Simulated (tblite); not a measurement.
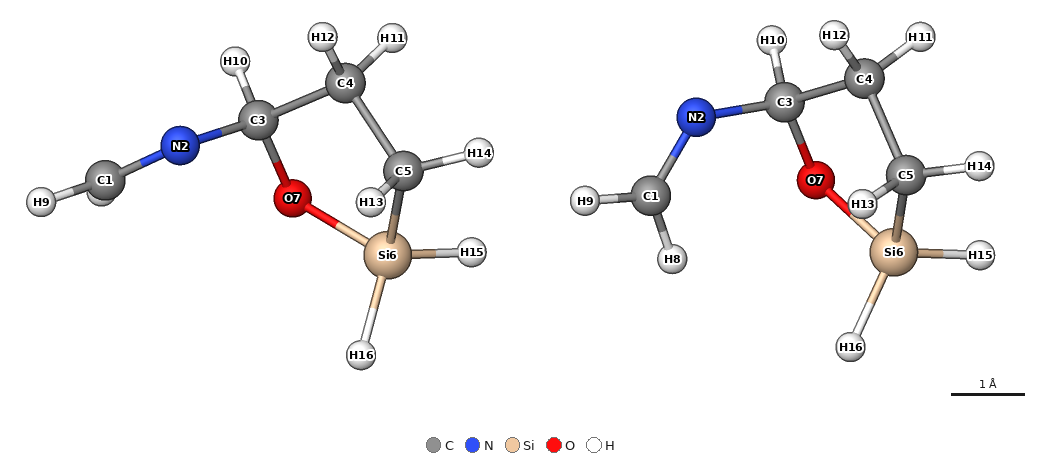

Two geometries of C4H9NOSi, drawn at one scale. One is the start of a relaxation, the other its converged end. Style: ball-and-stick. Shown at a tilt.

All numbers below come from tblite, GFN2-xTB geometry optimisation, gas phase. 

Which of the two is the end point?

Answer. The right one is the relaxed one. The energy falls by 41.8 kJ/mol in 89 geometry steps. H8 moves most after the best rigid fit: 1.36 Å. Largest moves by element: H 1.36 Å, N 0.55 Å, C 0.45 Å, O 0.28 Å, Si 0.22 Å. Among the contacts that change: Si6–O7 1.687 → 1.635 Å, C3–O7 1.455 → 1.409 Å, C1–N2 1.290 → 1.251 Å, N2–C3 1.455 → 1.421 Å. Bond angles that change, for instance: C1–N2–C3 113.1° → 123.0°, C3–O7–Si6 110.6° → 114.7°, N2–C3–H10 109.5° → 106.0°. Among other motions, torsion angles change about N2–C3 by about 60°. The run took 1.8 s on 1 thread of Intel(R) Xeon(R) Processor @ 2.50GHz (shared host).
